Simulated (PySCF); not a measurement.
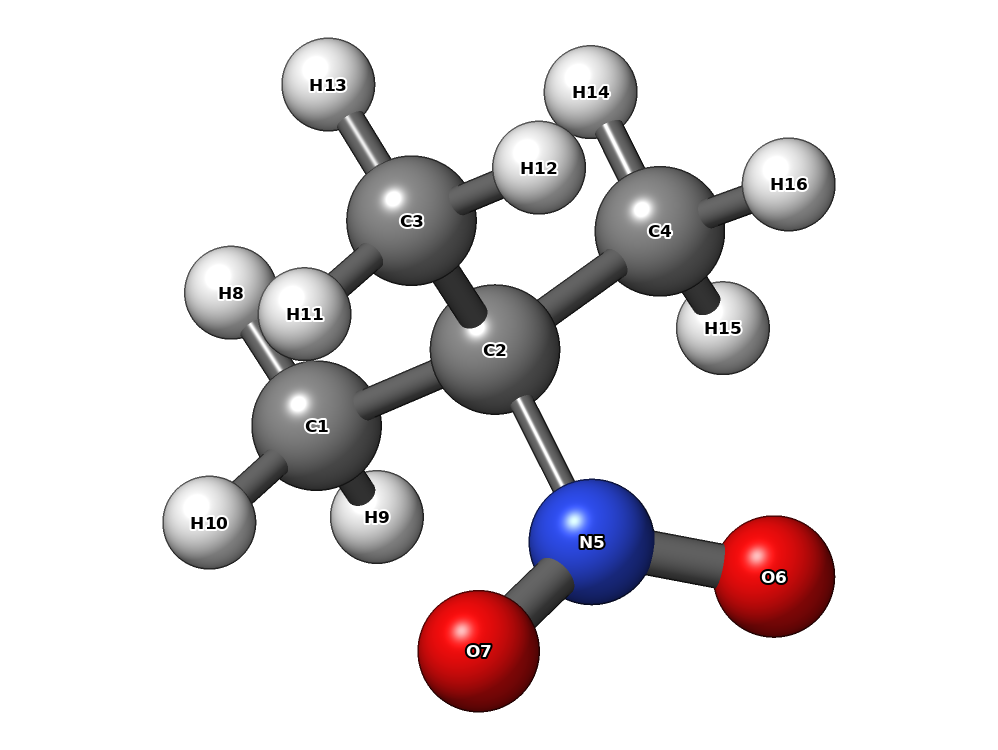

The thickness of each stick grows with its Mayer bond order. The geometry was computed by an optimisation with GFN2-xTB. No frequency run is at hand to confirm it as a minimum. Method: PBE0/pcSseg-1 (PySCF 2.14.0).

Question. Which bond has the lowest Mayer bond order?

Answer. C2–N5, 0.73, at 1.500 Å.

List the Mayer bond orders of C1–C2, C2–C4, C2–N5, C1–H10, C1–H9, C1–H8, C4–H14, C4–H15, N5–O6, N5–O7 (one bond of each equivalent set).

```tsv
bond	Mayer order	length (Å)
C1–C2	1.00	1.527
C2–C4	1.03	1.519
C2–N5	0.73	1.500
C1–H10	0.95	1.088
C1–H9	0.96	1.088
C1–H8	0.96	1.087
C4–H14	0.95	1.087
C4–H15	0.95	1.087
N5–O6	1.61	1.205
N5–O7	1.58	1.208
```

The PBE0/pcSseg-1 NMR shielding run behind this (16 atoms in its input) took 26 s of wall time on one thread (processor not recorded).
